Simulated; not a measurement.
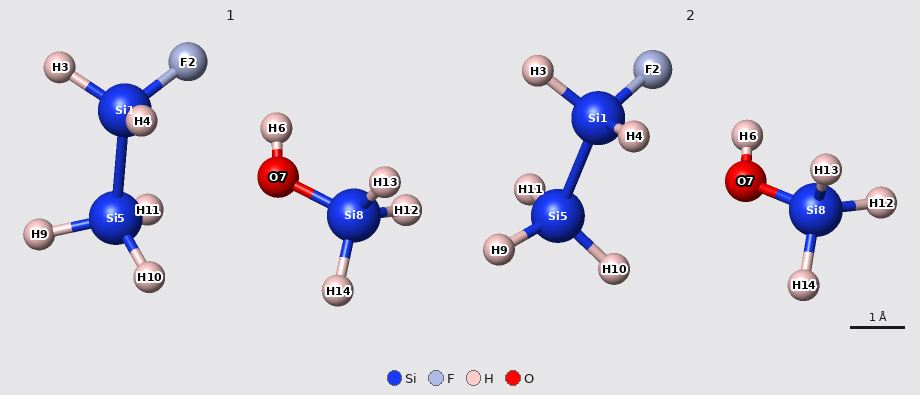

Two geometries of Si3H9OF, drawn at one scale. One is the start of a relaxation, the other its converged end. The picture is a ball-and-stick view, seen at a tilt.

Theory: RHF/def2-SVP. Set-up: no spin polarisation; force threshold 0.03 eV/Å; at most 50 steps.

### Which of the two is the end point?

Structure 1 is the relaxed one. The run was meant to prepare an end point of a later path (reaction) calculation, from a guessed geometry; whether the relaxed structure still is that end point isn't judged here. After 31 geometry steps the energy has fallen by 6.77 kJ/mol. The largest force component goes from 0.62 to 0.017 eV/Å. The forces were under the threshold at step 6 (counted from 0), but the run went on from there. H11 moves most after the best rigid fit: 1.52 Å. By element the largest moves are H 1.52 Å, F 0.44 Å, Si 0.38 Å, O 0.20 Å. Some distances before and after: Si1–F2 1.656 → 1.634 Å, H6–O7 0.955 → 0.947 Å. Among the angles between lasting bonds that change: H3–Si1–Si5 109.5° → 111.8°. Among other motions, groups turn about Si1–Si5 by about 30°.

Timing: the run behind this (14 atoms in its input) took 66 s (wall time) on 2 threads of Arm Neoverse V1, with a peak memory of 0.3 GiB. The command was `dft run input.yaml --threads 2 --pin off --max-ram 3072MiB --backend cpu --events-out ev --progress --plain --runs-dir out`. The host was shared with other jobs. The program was a development build.
